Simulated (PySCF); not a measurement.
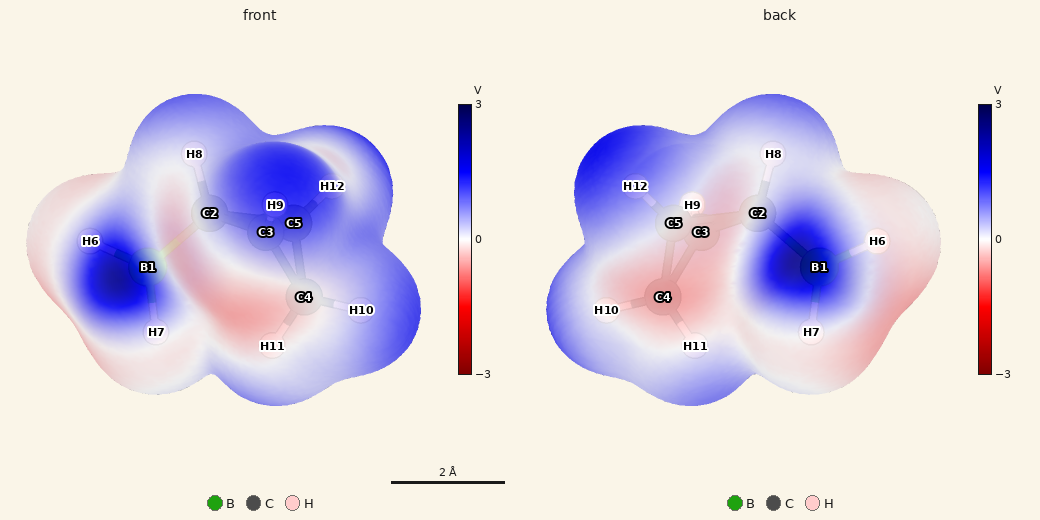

Figure 1: C4H7B. The molecular electrostatic potential painted on the density surface at 0.004 e/bohr³, seen from the front and from behind; red is negative and blue positive.

Geometry: GFN2-xTB.

The calculation used PySCF, PBE0/pcSseg-1, SCF density, gas phase, non-relativistic.

Input file:

```
{"job": {"kind": "nmr", "xc": "PBE0", "basis": "pcSseg-1"}, "charge": 0, "multiplicity": 1}
B      1.135204     1.403525     0.175773
C      0.635663     0.007063     0.609598
C     -0.823836    -0.435117     0.610158
C     -1.090985    -0.301654    -0.854684
C      0.095263    -1.054268    -0.343569
H      2.046469     1.868235     0.744839
H      0.647547     2.013491    -0.692451
H      1.187352    -0.448463     1.434847
H     -1.426296    -0.775247     1.424925
H     -1.906674    -0.887673    -1.262319
H     -0.957287     0.651730    -1.344060
H      0.458776    -2.042306    -0.529087
```

Run with:

```sh
OMP_NUM_THREADS=1 python probes_run.py task.json out
```

Describe the electrostatic potential map.

Answer. The most negative region (about −0.5 V) lies over C3, C4 and C5, the most positive (about +2.2 V) over B1.

What dipole moment does the calculation give?

Answer. Its dipole moment is 1.49 D.

Timing: the PBE0/pcSseg-1 NMR shielding run behind this (12 atoms in its input) took 12 s (wall time) on one thread of Arm Neoverse V1, with a peak memory of 0.53 GiB. The host was shared, so the time is rough.
